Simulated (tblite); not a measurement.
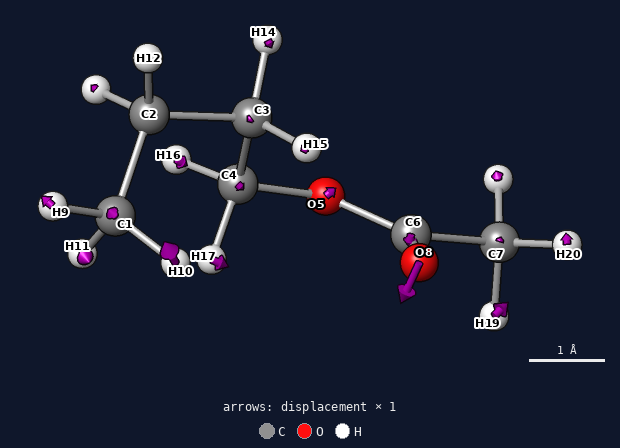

A relaxation of C$_{6}$H$_{12}$O$_{2}$. The starting structure is drawn; purple arrows show the displacements, at their true length. The two geometries are superimposed by the best rigid fit.

Style: ball-and-stick. Shown at a tilt.

Theory: GFN2-xTB geometry optimisation, gas phase in tblite 0.8.0. 

> Atoms of which element are displaced furthest, and by how much?

Oxygen: up to 0.71 Å, against 0.50 Å for hydrogen.

> What did the optimiser do to the structure, and how much energy did it gain?

The atom that moves furthest after the best rigid fit is an O atom (0.71 Å). Largest moves by element: O 0.71 Å, H 0.50 Å, C 0.20 Å. Among the contacts that change: C–O 1.248 → 1.203 Å, C–H 1.137 → 1.094 Å, C–O 1.370 → 1.337 Å, C–H 1.116 → 1.093 Å. Among the angles between lasting bonds that change: C–C–C 105.1° → 112.7°, H–C–H 103.2° → 110.2°, H–C–H 113.8° → 108.1°. Among other motions, groups turn about C–O by about 25°, C–C by about 20°. The energy falls by 57.2 kJ/mol in 77 geometry steps.

Cost: the GFN2-xTB geometry optimisation behind this (20 atoms in its input) took 0.75 s of wall time on one thread of Arm Neoverse N1, with a peak memory of 0.18 GiB. The host was shared, so the time is rough.
